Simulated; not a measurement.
# Br: geometry relaxation (part 1 of 2)

Br (Fmmm, 4 atoms in the cell), computed with DFT PBE+D3(BJ), scalar-relativistic, plane waves, PAW, no spin polarisation.

Figures and captions count atoms from 1; the log counts them from 0 in places.

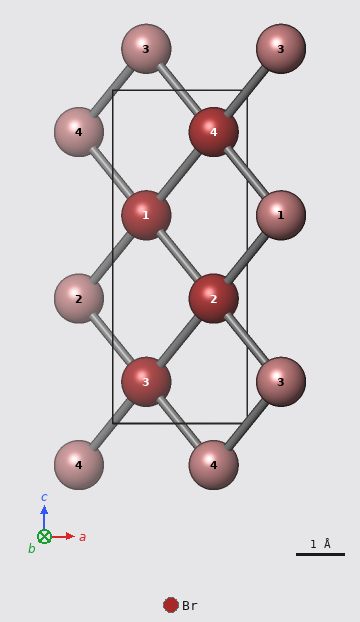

*The input geometry (ball-and-stick view of the cell of the calculation, along the b axis; neighbours outside the cell are drawn fainter; atoms are numbered from 1 in the order of the input).*

Near neighbours in the crystal (not all of them lie inside the picture): Br has 4 Br at 2.53 Å.

Input:
```yaml
crystal:
  lattice:
    - [2.305017743, -1.8132868192, 0.0]
    - [2.305017743, 1.8132868192, 0.0]
    - [0.0, 0.0, 7.0443471318]
  atoms:
    - { symbol: Br, position: [0.2500168027, 0.7499831973, 0.624969724] }
    - { symbol: Br, position: [0.7499831973, 0.2500168027, 0.375030276] }
    - { symbol: Br, position: [0.2499831973, 0.7500168027, 0.124969724] }
    - { symbol: Br, position: [0.7500168027, 0.2499831973, 0.875030276] }
basis:
  ecutwfc: 420
kpoints:
  mp_grid: { grid: [14, 14, 6] }
hamiltonian:
  xc: pbe
  dispersion: d3bj
scf:
  occupations: { method: fermi_dirac, width: 0.1 }
output:
  forces: true
  stress: true
  eigenvalues: true
  write_density: true
  write_potential: true
  elf: true
  volumetric_format: npy
relax:
  adjacent_minimum: "off"
  f_tol: 0.002
  max_steps: 60
  cell: { stress_tol: 0.036, p_target: 72.0 }
```

Launched with:
```bash
dft run input.yaml --threads 2 --pin off --max-ram 5120MiB --backend cpu --events-out ev --progress --plain --runs-dir out
```

Output:
```
Engine: dft, x86_64-unknown-linux-gnu
Pseudopotentials: kind: paw
Pseudopotential: Br, paw, valence charge 7, recommended cutoff 420 eV (normal), Br.paw
Functional definition: PBE
  parameter kappa = 0.804
  parameter beta = 0.06672455060314922
  exchange = pbe_x(kappa = kappa, mu = beta*pi^2/3)
  correlation = pbe_c(beta = beta)
Crystal: 4 atoms, lattice volume = 58.886 Å³
Basis set: ecut = 420 eV, 1139 PW (Γ), exchange–correlation on 40×40×96 points (8 copies of the dense FFT grid, shifted against one another)
Bands: 18, of which v1, the nominal top of the filled ones, is band 14 counted from 1 (13 counted from 0)
Symmetry: 8 space group operations
Space group: Cmce (ITA 64), of the structure as read, at distance tolerance 3.9e-5 Å
k-points: 228 of 1176
Non-local potential: Br, projectors of the file, l = 0: 2, l = 1: 2, l = 2: 2
PAW form: soft (Blöchl's): semilocal exchange-correlation on the pseudo side does not see the compensation charge
PAW one-centre angular grid: Br, 110 points (default); XC on 64 Gauss nodes
Initial density: superposition of atomic densities (neutral atoms: chi_scale 0, normalization atom), corrected by the library's trained network
Initial wavefunctions: pseudopotential atomic-orbital guess
Functional: x = pbe(κ = 0.804, μ = 0.2195149727645171), c = pbe(β = 0.06672455060314922)
SCF iter   1: F=—  HF=-11126.428087 eV  |F-HF|=—  |Δ(HF+E_count)|=         —  Δρ=5.24e-3  dr2=1.13e-2  ethr=1.77e-3  ⟨swp⟩=6.6  Hψ=24230  notcnv=0
preconditioner: auto → Kerker (q_TF=auto, 2.410 Å⁻¹)  [metal: Δε(μ)=0.002 eV  Ē_g=12.231 eV  σ=0.100 eV  W_gap=0.00  n_scr=16 (ndim 8)  ℏωp=25.6 eV  f_vac=0.000  D(μ)=1.88/eV (n_scr^D=16)]
SCF iter   2: F=—  HF=-11126.428146 eV  |F-HF|=—  |Δ(HF+E_count)|=   5.90e-5  Δρ=3.01e-3  dr2=3.77e-3  ethr=4.04e-5  ⟨swp⟩=2.4  Hψ=8902  notcnv=0
SCF iter   3: F=—  HF=-11126.428414 eV  |F-HF|=—  |Δ(HF+E_count)|=   2.68e-4  Δρ=3.65e-4  dr2=7.20e-5  ethr=1.35e-5  ⟨swp⟩=2.5  Hψ=7406  notcnv=0
SCF iter   4: F=—  HF=-11126.428359 eV  |F-HF|=—  |Δ(HF+E_count)|=   5.51e-5  Δρ=8.28e-5  dr2=1.42e-6  ethr=2.57e-7  ⟨swp⟩=2.0  Hψ=7246  notcnv=0
iter 5 did not close the SCF: its close was put off for the readings that it lacked (scf_convergence_deferred on its scf_iter line)
SCF iter   5: F=-11126.428360 eV  HF=-11126.428360 eV  |F-HF|=2.46e-8  |Δ(HF+E_count)|=   1.01e-6  Δρ=1.34e-5  dr2=5.59e-8  ethr=5.08e-9  ⟨swp⟩=2.6  Hψ=8075  notcnv=0
SCF iter   6: F=-11126.428360 eV  HF=-11126.428360 eV  |F-HF|=3.89e-10  |Δ(HF+E_count)|=   3.02e-8  Δρ=2.17e-6  dr2=2.53e-9  ethr=1.99e-10  ⟨swp⟩=8.8  Hψ=34998  notcnv=0
SCF 1 converged in 6 iterations: F = -11126.428360 eV  dr2 = 2.53e-9
  greatest PAW one-centre occupation: 0.937 electrons in one spin orbital (limit 2), on the Br atom at site 3 (counted from 0), in its partial waves of l = 0
relax step   1: F+E_penalty+E_count = -11126.42836012 eV  Δ(F+E_penalty+E_count) = +0.000e0 eV  max|allowed force component| = 8.222e-3 eV/Å  Δτ_max = 0.0000 Å  P = +72.196 GPa  Ω = 58.886 Å³  (6 SCF iters, dr2 threshold 1.00e-7 eV, accepted)
Crystal: 4 atoms, lattice volume = 58.849 Å³
Basis set: ecut = 420 eV, 1135 PW (Γ), exchange–correlation on 40×40×96 points (8 copies of the dense FFT grid, shifted against one another)
Initial density: handed on by an earlier stage of this run
Initial wavefunctions: those handed on with the density
iter 1 solved again at ethr=1.33e-6 eV; its pass at ethr=3.10e-3 eV (dr2=3.74e-4 eV) is discarded
SCF iter   1: F=—  HF=-11126.417156 eV  |F-HF|=—  |Δ(HF+E_count)|=         —  Δρ=1.10e-3  dr2=3.86e-4  ethr=1.33e-6  ⟨swp⟩=3.7  Hψ=31117  notcnv=0
preconditioner: auto → Kerker (q_TF=auto, 2.411 Å⁻¹)  [metal: Δε(μ)=0.006 eV  Ē_g=12.233 eV  σ=0.100 eV  W_gap=0.01  n_scr=16 (ndim 8)  ℏωp=25.6 eV  f_vac=0.000  D(μ)=1.92/eV (n_scr^D=16)]
SCF iter   2: F=—  HF=-11126.417029 eV  |F-HF|=—  |Δ(HF+E_count)|=   1.27e-4  Δρ=6.11e-4  dr2=1.25e-4  ethr=1.33e-6  ⟨swp⟩=1.0  Hψ=4109  notcnv=0
SCF iter   3: F=—  HF=-11126.416996 eV  |F-HF|=—  |Δ(HF+E_count)|=   3.34e-5  Δρ=6.02e-5  dr2=9.20e-7  ethr=4.46e-7  ⟨swp⟩=2.1  Hψ=7350  notcnv=0
SCF iter   4: F=-11126.416996 eV  HF=-11126.416996 eV  |F-HF|=1.49e-8  |Δ(HF+E_count)|=   3.70e-7  Δρ=1.38e-5  dr2=7.94e-8  ethr=1.43e-9  ⟨swp⟩=12.7  Hψ=37198  notcnv=0
SCF 2 converged in 4 iterations: F = -11126.416996 eV  dr2 = 7.94e-8
  Residual-converged pass: ⟨swp⟩=1.0  Hψ=5024  notcnv=0  max |occ|·‖R‖ = 7.1e-9 eV (tolerance 1.0e-8 eV)  dr2=7.94e-8  dr2_onsite=2.77e-9  max |Δocc| = 2.2e-10
relax step   2: F+E_penalty+E_count = -11126.41699591 eV  Δ(F+E_penalty+E_count) = +1.136e-2 eV  max|allowed force component| = 4.593e-3 eV/Å  Δτ_max = 0.0003 Å  P = +72.081 GPa  Ω = 58.849 Å³  energy of the carried Pulay correction = +6.895e-6 eV  (4 SCF iters, dr2 threshold 4.00e-7 eV, accepted)
Crystal: 4 atoms, lattice volume = 58.571 Å³
iter 1 solved again at ethr=3.65e-6 eV; its pass at ethr=3.10e-3 eV (dr2=1.02e-3 eV) is discarded
SCF iter   1: F=—  HF=-11126.293028 eV  |F-HF|=—  |Δ(HF+E_count)|=         —  Δρ=1.78e-3  dr2=9.60e-4  ethr=3.65e-6  ⟨swp⟩=3.5  Hψ=30806  notcnv=0
preconditioner: auto → Kerker (q_TF=auto, 2.413 Å⁻¹)  [metal: Δε(μ)=0.009 eV  Ē_g=12.239 eV  σ=0.100 eV  W_gap=0.02  n_scr=16 (ndim 8)  ℏωp=25.7 eV  f_vac=0.000  D(μ)=1.89/eV (n_scr^D=16)]
SCF iter   2: F=—  HF=-11126.292827 eV  |F-HF|=—  |Δ(HF+E_count)|=   2.02e-4  Δρ=9.76e-4  dr2=3.07e-4  ethr=3.43e-6  ⟨swp⟩=1.0  Hψ=4109  notcnv=0
SCF iter   3: F=—  HF=-11126.292701 eV  |F-HF|=—  |Δ(HF+E_count)|=   1.25e-4  Δρ=8.18e-5  dr2=2.04e-6  ethr=1.10e-6  ⟨swp⟩=2.3  Hψ=7390  notcnv=0
SCF iter   4: F=-11126.292702 eV  HF=-11126.292702 eV  |F-HF|=4.30e-8  |Δ(HF+E_count)|=   5.06e-7  Δρ=1.93e-5  dr2=2.04e-7  ethr=1.43e-9  ⟨swp⟩=13.4  Hψ=40410  notcnv=0
SCF 3 converged in 4 iterations: F = -11126.292702 eV  dr2 = 2.04e-7
  Residual-converged pass: ⟨swp⟩=1.1  Hψ=5029  notcnv=0  max |occ|·‖R‖ = 7.1e-9 eV (tolerance 1.0e-8 eV)  dr2=2.04e-7  dr2_onsite=4.82e-9  max |Δocc| = 6.6e-10
  greatest PAW one-centre occupation: 0.937 electrons in one spin orbital (limit 2), on the Br atom at site 1 (counted from 0), in its partial waves of l = 0
relax step   3: F+E_penalty+E_count = -11126.29270194 eV  Δ(F+E_penalty+E_count) = +1.243e-1 eV  max|allowed force component| = 8.471e-2 eV/Å  Δτ_max = 0.0023 Å  P = +72.772 GPa  Ω = 58.571 Å³  energy of the carried Pulay correction = +5.866e-5 eV  (4 SCF iters, dr2 threshold 4.00e-7 eV, accepted)
Crystal: 4 atoms, lattice volume = 59.070 Å³
iter 1 solved again at ethr=2.41e-7 eV; its pass at ethr=3.10e-3 eV (dr2=6.75e-5 eV) is discarded
SCF iter   1: F=—  HF=-11126.515765 eV  |F-HF|=—  |Δ(HF+E_count)|=         —  Δρ=4.05e-4  dr2=7.05e-5  ethr=2.41e-7  ⟨swp⟩=3.3  Hψ=28466  notcnv=0
preconditioner: auto → Kerker (q_TF=auto, 2.409 Å⁻¹)  [metal: Δε(μ)=0.009 eV  Ē_g=12.196 eV  σ=0.100 eV  W_gap=0.02  n_scr=16 (ndim 8)  ℏωp=25.6 eV  f_vac=0.000  D(μ)=1.92/eV (n_scr^D=16)]
SCF iter   2: F=—  HF=-11126.515723 eV  |F-HF|=—  |Δ(HF+E_count)|=   4.24e-5  Δρ=2.45e-4  dr2=2.69e-5  ethr=2.41e-7  ⟨swp⟩=1.2  Hψ=4238  notcnv=0
SCF iter   3: F=—  HF=-11126.515721 eV  |F-HF|=—  |Δ(HF+E_count)|=   1.57e-6  Δρ=3.30e-5  dr2=4.67e-7  ethr=9.60e-8  ⟨swp⟩=2.6  Hψ=7688  notcnv=0
SCF iter   4: F=-11126.515721 eV  HF=-11126.515721 eV  |F-HF|=4.09e-10  |Δ(HF+E_count)|=   1.67e-7  Δρ=3.97e-6  dr2=8.93e-9  ethr=1.43e-9  ⟨swp⟩=12.6  Hψ=37637  notcnv=0
SCF 4 converged in 4 iterations: F = -11126.515721 eV  dr2 = 8.93e-9
  greatest PAW one-centre occupation: 0.936 electrons in one spin orbital (limit 2), on the Br atom at site 3 (counted from 0), in its partial waves of l = 0
relax step   4: F+E_penalty+E_count = -11126.51572146 eV  Δ(F+E_penalty+E_count) = -2.230e-1 eV  max|allowed force component| = 9.033e-2 eV/Å  Δτ_max = 0.0045 Å  P = +70.274 GPa  Ω = 59.070 Å³  energy of the carried Pulay correction = -3.411e-5 eV  (4 SCF iters, dr2 threshold 4.00e-7 eV, rejected (line search))
Crystal: 4 atoms, lattice volume = 58.704 Å³
iter 1 solved again at ethr=1.29e-7 eV; its pass at ethr=3.10e-3 eV (dr2=3.62e-5 eV) is discarded
SCF iter   1: F=—  HF=-11126.353680 eV  |F-HF|=—  |Δ(HF+E_count)|=         —  Δρ=3.00e-4  dr2=4.09e-5  ethr=1.29e-7  ⟨swp⟩=3.2  Hψ=27978  notcnv=0
preconditioner: auto → Kerker (q_TF=auto, 2.412 Å⁻¹)  [metal: Δε(μ)=0.002 eV  Ē_g=12.235 eV  σ=0.100 eV  W_gap=0.01  n_scr=16 (ndim 8)  ℏωp=25.6 eV  f_vac=0.000  D(μ)=1.90/eV (n_scr^D=16)]
SCF iter   2: F=—  HF=-11126.353633 eV  |F-HF|=—  |Δ(HF+E_count)|=   4.66e-5  Δρ=1.80e-4  dr2=1.51e-5  ethr=1.29e-7  ⟨swp⟩=1.3  Hψ=4478  notcnv=0
SCF iter   3: F=—  HF=-11126.353630 eV  |F-HF|=—  |Δ(HF+E_count)|=   3.41e-6  Δρ=2.54e-5  dr2=2.48e-7  ethr=5.39e-8  ⟨swp⟩=2.3  Hψ=7242  notcnv=0
SCF iter   4: F=—  HF=-11126.353635 eV  |F-HF|=—  |Δ(HF+E_count)|=   5.44e-6  Δρ=3.06e-6  dr2=5.39e-9  ethr=8.87e-10  ⟨swp⟩=2.8  Hψ=8370  notcnv=0
SCF iter   5: F=—  HF=-11126.353635 eV  |F-HF|=—  |Δ(HF+E_count)|=   1.78e-9  Δρ=8.57e-7  dr2=2.81e-10  ethr=1.92e-11  ⟨swp⟩=2.4  Hψ=7450  notcnv=0
SCF iter   6: F=-11126.353635 eV  HF=-11126.353635 eV  |F-HF|=5.46e-12  |Δ(HF+E_count)|=  1.73e-10  Δρ=1.19e-7  dr2=6.57e-12  ethr=1.00e-12  ⟨swp⟩=8.2  Hψ=25922  notcnv=0
SCF 5 converged in 6 iterations: F = -11126.353635 eV  dr2 = 6.57e-12
relax step   5: F+E_penalty+E_count = -11126.35363539 eV  Δ(F+E_penalty+E_count) = -6.093e-2 eV  max|allowed force component| = 2.132e-3 eV/Å  Δτ_max = 0.0022 Å  P = +72.157 GPa  Ω = 58.704 Å³  energy of the carried Pulay correction = +3.380e-5 eV  (6 SCF iters, accepted)
Crystal: 4 atoms, lattice volume = 58.761 Å³
iter 1 solved again at ethr=2.36e-7 eV; its pass at ethr=3.10e-3 eV (dr2=6.61e-5 eV) is discarded
SCF iter   1: F=—  HF=-11126.379599 eV  |F-HF|=—  |Δ(HF+E_count)|=         —  Δρ=3.24e-4  dr2=3.18e-5  ethr=2.36e-7  ⟨swp⟩=3.0  Hψ=27126  notcnv=0
preconditioner: auto → Kerker (q_TF=auto, 2.411 Å⁻¹)  [metal: Δε(μ)=0.008 eV  Ē_g=12.234 eV  σ=0.100 eV  W_gap=0.02  n_scr=16 (ndim 8)  ℏωp=25.6 eV  f_vac=0.000  D(μ)=1.91/eV (n_scr^D=16)]
SCF iter   2: F=—  HF=-11126.379556 eV  |F-HF|=—  |Δ(HF+E_count)|=   4.25e-5  Δρ=1.80e-4  dr2=1.05e-5  ethr=1.14e-7  ⟨swp⟩=1.1  Hψ=4121  notcnv=0
SCF iter   3: F=-11126.379553 eV  HF=-11126.379553 eV  |F-HF|=1.54e-8  |Δ(HF+E_count)|=   3.06e-6  Δρ=1.77e-5  dr2=7.95e-8  ethr=7.26e-10  ⟨swp⟩=10.9  Hψ=39691  notcnv=0
SCF 6 converged in 3 iterations: F = -11126.379553 eV  dr2 = 7.95e-8
relax step   6: F+E_penalty+E_count = -11126.37955300 eV  Δ(F+E_penalty+E_count) = -2.592e-2 eV  max|allowed force component| = 1.654e-4 eV/Å  Δτ_max = 0.0001 Å  P = +71.998 GPa  Ω = 58.761 Å³  energy of the carried Pulay correction = +2.314e-5 eV  (3 SCF iters, dr2 threshold 2.03e-7 eV, accepted)
Basis set: ecut = 420 eV, 1135 PW (Γ), exchange–correlation on 40×40×100 points (8 copies of the dense FFT grid, shifted against one another)
Initial wavefunctions: pseudopotential atomic-orbital guess (no wavefunctions were taken with the density)
iter 1 solved again at ethr=6.82e-8 eV; its pass at ethr=3.10e-3 eV (dr2=1.91e-5 eV) is discarded
SCF iter   1: F=—  HF=-11126.379600 eV  |F-HF|=—  |Δ(HF+E_count)|=         —  Δρ=2.50e-5  dr2=9.82e-8  ethr=6.82e-8  ⟨swp⟩=4.9  Hψ=40147  notcnv=0
preconditioner: auto → Kerker (q_TF=auto, 2.411 Å⁻¹)  [metal: Δε(μ)=0.007 eV  Ē_g=12.234 eV  σ=0.100 eV  W_gap=0.02  n_scr=16 (ndim 8)  ℏωp=25.6 eV  f_vac=0.000  D(μ)=1.91/eV (n_scr^D=16)]
SCF iter   2: F=—  HF=-11126.379541 eV  |F-HF|=—  |Δ(HF+E_count)|=   5.88e-5  Δρ=1.38e-5  dr2=3.49e-8  ethr=3.51e-10  ⟨swp⟩=3.0  Hψ=8610  notcnv=0
SCF iter   3: F=—  HF=-11126.379541 eV  |F-HF|=—  |Δ(HF+E_count)|=   5.46e-8  Δρ=1.63e-6  dr2=1.03e-9  ethr=1.24e-10  ⟨swp⟩=2.6  Hψ=7605  notcnv=0
SCF iter   4: F=—  HF=-11126.379541 eV  |F-HF|=—  |Δ(HF+E_count)|=  3.69e-10  Δρ=5.44e-7  dr2=1.22e-10  ethr=3.68e-12  ⟨swp⟩=2.3  Hψ=6060  notcnv=0
SCF iter   5: F=-11126.379541 eV  HF=-11126.379541 eV  |F-HF|=3.64e-12  |Δ(HF+E_count)|=  6.18e-11  Δρ=7.17e-8  dr2=1.42e-12  ethr=1.00e-12  ⟨swp⟩=9.0  Hψ=27409  notcnv=0
SCF 7 converged in 5 iterations: F = -11126.379541 eV  dr2 = 1.42e-12
relax step   7: F+E_penalty+E_count = -11126.37954147 eV  Δ(F+E_penalty+E_count) = +1.153e-5 eV  max|allowed force component| = 1.666e-4 eV/Å  Δτ_max = 0.0000 Å  P = +71.997 GPa  Ω = 58.761 Å³  stress off target by 5.04e-3 GPa  SCF on the basis re-selected at this cell (its energy is not comparable with the rows above)  (5 SCF iters)
```

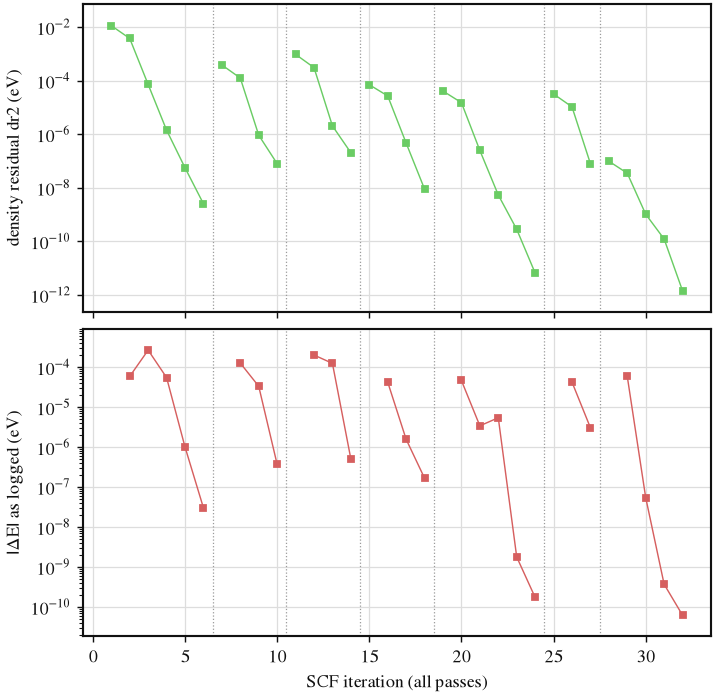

*Convergence of the self-consistent field: density residual dr2 and size of the energy change against the SCF iteration. The dotted lines part the SCF passes of the relaxation: geometry steps, rejected trials and re-solves on a re-selected basis.*

The 7 passes take 3 to 6 iterations each, 32 in all.

The PBE+D3(BJ) cell relaxation behind this (4 atoms in its input) took 14 s of wall time on 2 threads of AMD EPYC 9R45 (Zen 5), with a peak memory of 0.56 GiB. The host was shared, so the time is rough. The program was a development build.
